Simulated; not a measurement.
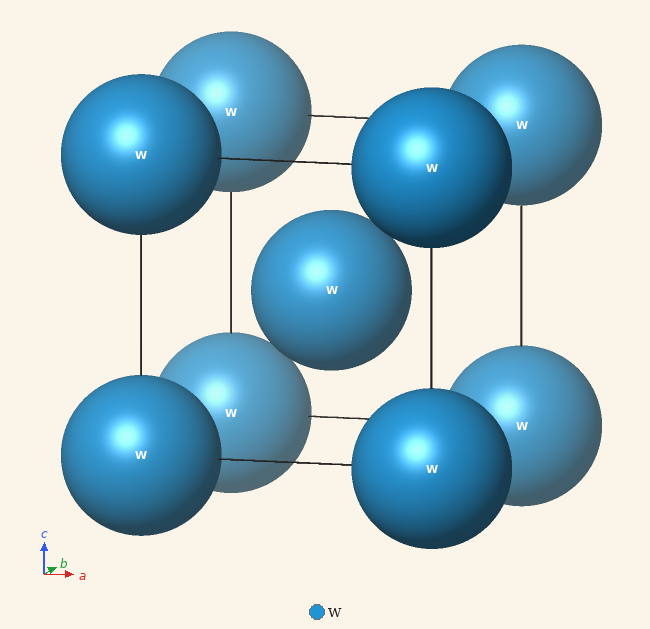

Figure: spheres-only view slightly off an axis. Atoms at the boundary of the conventional unit cell (the box) are drawn once for each face, edge or corner they touch.

W, space group Im-3m (No. 229), a = 3.16 Å, b = 3.16 Å, c = 3.16 Å, α = 90.00°, β = 90.00°, γ = 90.00°.

Level of theory and settings: unnamed code, DFT HSE06, scalar-relativistic, plane waves, PAW, plane waves to 600 eV, k-points about 0.28 Å⁻¹ apart, Gaussian smearing of 0.05 eV, no spin polarisation.

> Metal or not?

A metal: bands cross the Fermi level.

> What pressure does the calculation give for this cell?

The computed pressure is -0.1 GPa, close to zero.

Its origin is the standard structure of this element. The cell was then strained or its atoms displaced on purpose. It went into a calculation with the program.

Run time: the HSE06 single point behind this needed 13 s of wall time on 4 threads (processor not recorded). The program was a development build.
